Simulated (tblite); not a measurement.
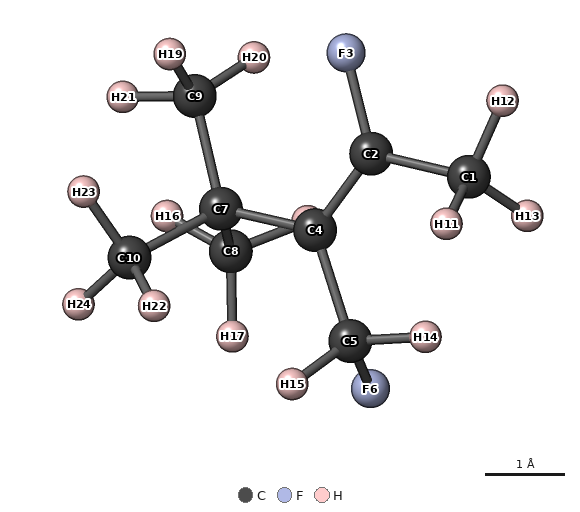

C8H14F2, before the relaxation. Style: ball-and-stick. Shown at a tilt.

Level of theory: GFN2-xTB geometry optimisation, gas phase (tblite).

```xyz
24

C     2.7913    0.7071   -0.5695
C     1.2740    0.8272   -0.5460
F     0.7607    1.9210   -1.1255
C     0.5285   -0.0984    0.0311
C     1.2221   -1.2795    0.6687
F     0.8089   -2.4398    0.0660
C    -0.9275    0.0117    0.0642
C    -1.5770   -1.1686   -0.6341
C    -1.5121    1.2029   -0.6308
C    -1.3498    0.0984    1.5201
H     3.1442    0.6825    0.4575
H     3.1693    1.5771   -1.1345
H     3.0997   -0.1776   -1.1231
H     2.3048   -1.1726    0.4549
H     1.0601   -1.2810    1.7691
H    -2.6538   -0.9152   -0.8100
H    -1.4510   -2.1262   -0.1219
H    -1.0632   -1.2414   -1.6292
H    -1.3094    2.1736   -0.1424
H    -1.3267    1.1583   -1.7031
H    -2.6381    1.0651   -0.5377
H    -0.5068   -0.0655    2.2236
H    -1.6796    1.1542    1.6927
H    -2.1805   -0.5934    1.7675
```

Q: Where does the relaxation end?

A: F6 moves most after the best rigid fit: 1.05 Å. Largest moves by element: F 1.05 Å, H 0.98 Å, C 0.16 Å. Among the contacts that change: C4–C7 1.461 → 1.522 Å, C9–H21 1.138 → 1.088 Å, C7–C9 1.498 → 1.531 Å, C10–H23 1.119 → 1.088 Å. Bond angles that change, for instance: H19–C9–H20 116.1° → 108.7°, F6–C5–H15 112.9° → 105.9°, C2–C4–C7 121.3° → 128.1°. Among other motions, groups turn about C4–C5 by about 50°, C7–C10 by about 50°. After 119 geometry steps the energy has fallen by 0.933 eV.

Step by step:

```tsv
step	E − E(0), eV
0	0.0000
1	-0.2726
2	-0.3686
3	-0.4404
4	-0.5170
5	-0.5574
6	-0.5834
7	-0.6054
8	-0.6206
9	-0.6320
10	-0.6416
16	-0.6782
21	-0.6937
27	-0.7149
33	-0.7731
39	-0.8333
44	-0.8698
50	-0.8867
56	-0.8978
62	-0.9067
67	-0.9184
73	-0.9286
79	-0.9305
85	-0.9312
90	-0.9316
96	-0.9319
102	-0.9323
108	-0.9326
113	-0.9328
119	-0.9331
```

The structure at the end:

```xyz
24

C     2.8322    0.7360   -0.6601
C     1.3414    0.8443   -0.5825
F     0.8976    1.9739   -1.1811
C     0.5203   -0.0290    0.0007
C     1.1880   -1.2324    0.6222
F     1.7046   -2.0727   -0.3461
C    -0.9981    0.0256    0.0919
C    -1.5803   -1.2624   -0.5103
C    -1.6081    1.2082   -0.6644
C    -1.4057    0.1482    1.5689
H     3.2786    0.8106    0.3316
H     3.2152    1.5474   -1.2737
H     3.1313   -0.2117   -1.1014
H     2.0350   -0.9433    1.2537
H     0.4927   -1.8379    1.2041
H    -2.6666   -1.2150   -0.4950
H    -1.2771   -2.1501    0.0371
H    -1.2542   -1.3721   -1.5419
H    -1.2732    2.1564   -0.2544
H    -1.3498    1.1731   -1.7191
H    -2.6918    1.1668   -0.5776
H    -1.0726   -0.7024    2.1578
H    -0.9823    1.0516    2.0026
H    -2.4889    0.2066    1.6447
```

The end point in the same view:

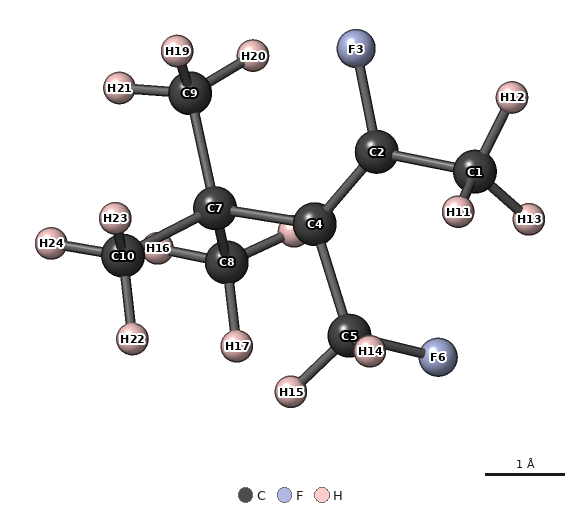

Run time: the GFN2-xTB geometry optimisation behind this (24 atoms in its input) took 1.7 s (wall time) on one thread of Arm Neoverse N1, with a peak memory of 0.18 GiB. The host was shared with other jobs, which can slow a run.
